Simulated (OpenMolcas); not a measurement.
**BSiH3O (SMILES B1O[SiH2]1): ACPF/pc-0 (electric field 0.005 a.u., field axis z)**

What is the energy difference between two shapes of BSiH3O at ACPF/pc-0 (electric field 0.005 a.u., field axis z)? 

Program for the calculation: OpenMolcas 26.06.

7 further runs of the same task are left out: 7 set aside as unsound or not needed.

## (1) Starting point

BSiH3O has 6 atoms, charge 0, and is taken as a singlet. As SMILES, `B1O[SiH2]1`. The shape is that of a GFN2-xTB optimisation.

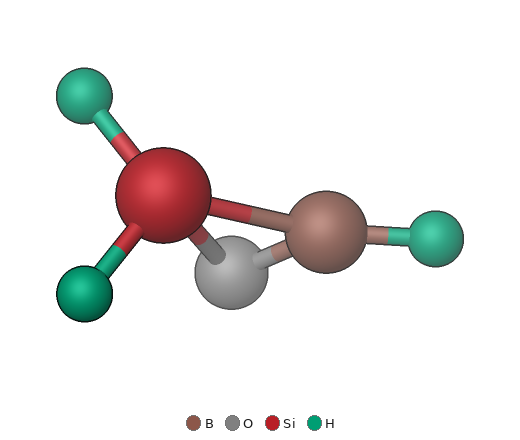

The structure, seen from a chosen angle (boron brown, oxygen grey, silicon red, hydrogen teal).

## (2) The energy at ACPF/pc-0 (electric field 0.005 a.u., field axis z)

test.input reads:

```
>>> EXPORT MOLCAS_PRINT=2

&GATEWAY
  Coord
  6
  bohr
  B     -1.75988304    -0.97742304    -0.72111949
  O      0.35220716    -2.04878437     0.06128382
  Si     0.74899295     1.30963690     0.34820094
  H     -3.63647557    -1.79244302    -1.50100946
  H      2.96658656     1.83951610    -1.20407679
  H      1.32855305     1.66949744     3.01672099
  Basis = pc-0
  Group = NoSym

&SEWARD

&FFPT
  Dipole
  Z -0.005

&SCF
  PrOrbitals = 0

&MOTRA
  Frozen = 7

&GUGA
  Electrons = 16
  Spin = 1
  Inactive = 8
  Active = 0
  CIAll = 1

&CPF
  ACPF
```

Launch:

```bash
$ export MOLCAS_MEM=1860
$ pymolcas test.input > test.log
```

The log of the run:

```text
--- Start Module: gateway ---
[...]
--- Stop Module: gateway /rc=_RC_ALL_IS_WELL_ ---
[...]
      Basis functions           37
[...]
       Convergence after  11 Iterations
[...]
::    Total SCF energy                               -389.7192438390
[...]
      Total spin, S                                     0.0000000000
[...]
      *** WARNING: Default frozen orbitals is overwritten by user input.
      *** Default values:   4
[...]
--- Start Module: guga ---
[...]
--- Stop Module: guga /rc=_RC_ALL_IS_WELL_ ---
--- Start Module: cpf ---
[...]
      Active orbitals                            0       0
[...]
      Spin quantum number                      0.0
[...]
     FINAL ACPF ENERGY        -389.95366558
     FINAL CORRELATION ENERGY   -0.23442174  REFERENCE ENERGY    -389.71924384
[...]
      Title:  ACPF natural orbitals
[...]
      Total electronic charge=   30.000000
      Total            charge=    0.000000
[...]
      Dipole Moment (debye):
      Origin of the operator (angstrom)=    0.0719   -0.0471    0.0283
                   X= -3.1821E-01               Y=  2.0121E+00               Z=  3.3118E-01           Total=  2.0639E+00
      Quadrupole Moment (debye*angstrom):
[...]
--- Stop Module: cpf /rc=_RC_ALL_IS_WELL_ ---
[...]
```

Wall time 1.9 s (1 thread of Arm Neoverse V2, shared host); peak memory 0.37 GiB.

## (3) The distorted shape

test.input reads:

```
>>> EXPORT MOLCAS_PRINT=2

&GATEWAY
 Coord
 6
 bohr
 B     -1.72944900    -1.09808584    -0.89802809
 O      0.49544840    -2.12686219     0.15149367
 Si     0.82999417     1.38384077     0.22045734
 H     -3.65495898    -1.83655301    -1.41915408
 H      3.04659189     1.78899427    -1.25562096
 H      1.41753270     1.70920059     2.89926317
 Basis=pc-0
 Group=NoSym

&SEWARD

&FFPT
 Dipole
 Z -0.005

&SCF
 PrOrbitals=0

&MOTRA
 Frozen=7

&GUGA
 Electrons=16
 Spin=1
 Inactive=8
 Active=0
 CIAll=1

&CPF
 ACPF
```

Launch:

```bash
$ export MOLCAS_MEM=1860
$ pymolcas test.input > test.log
```

The log of the run:

```text
--- Start Module: gateway ---
[...]
--- Stop Module: gateway /rc=_RC_ALL_IS_WELL_ ---
[...]
      Basis functions           37
[...]
       Convergence after  12 Iterations
[...]
::    Total SCF energy                               -389.7136214552
[...]
      Total spin, S                                     0.0000000000
[...]
      *** WARNING: Default frozen orbitals is overwritten by user input.
      *** Default values:   4
[...]
--- Start Module: guga ---
[...]
--- Stop Module: guga /rc=_RC_ALL_IS_WELL_ ---
--- Start Module: cpf ---
[...]
      Active orbitals                            0       0
[...]
      Spin quantum number                      0.0
[...]
     FINAL ACPF ENERGY        -389.95543164
     FINAL CORRELATION ENERGY   -0.24181019  REFERENCE ENERGY    -389.71362146
[...]
      Title:  ACPF natural orbitals
[...]
      Total electronic charge=   30.000000
      Total            charge=    0.000000
[...]
      Dipole Moment (debye):
      Origin of the operator (angstrom)=    0.1179   -0.0522   -0.0098
                   X= -4.6320E-01               Y=  2.0079E+00               Z=  9.1615E-02           Total=  2.0627E+00
      Quadrupole Moment (debye*angstrom):
[...]
--- Stop Module: cpf /rc=_RC_ALL_IS_WELL_ ---
[...]
```

Wall time 2 s (1 thread of Arm Neoverse V2, shared host); peak memory 0.37 GiB.

## (4) Summary of results

At ACPF/pc-0 (electric field 0.005 a.u., field axis z), 7 core orbitals frozen:

| quantity | value |
| --- | --- |
| first shape: total energy | -389.95367 Eh |
| first shape: dipole moment (mean-field density) | 2.91 D |
| first shape: HOMO–LUMO gap (Hartree–Fock orbitals) | 12.81 eV |
| first shape: correlation energy (7 core orbitals frozen) | -234.4 mEh |
| distorted shape: total energy | -389.95543 Eh |
| distorted shape: dipole moment (mean-field density) | 3.15 D |
| distorted shape: HOMO–LUMO gap (Hartree–Fock orbitals) | 12.14 eV |
| distorted shape: correlation energy (7 core orbitals frozen) | -241.8 mEh |
| energy change with the atoms displaced | -0.048 eV |

In words: With the atoms displaced the energy falls by 0.05 eV (4.6 kJ/mol). The first shape isn't relaxed at this level, so the change isn't measured from a minimum. Mulliken charges (first shape) of the mean-field density run from -0.64 on O2 to +0.52 on Si3; they depend strongly on the basis.
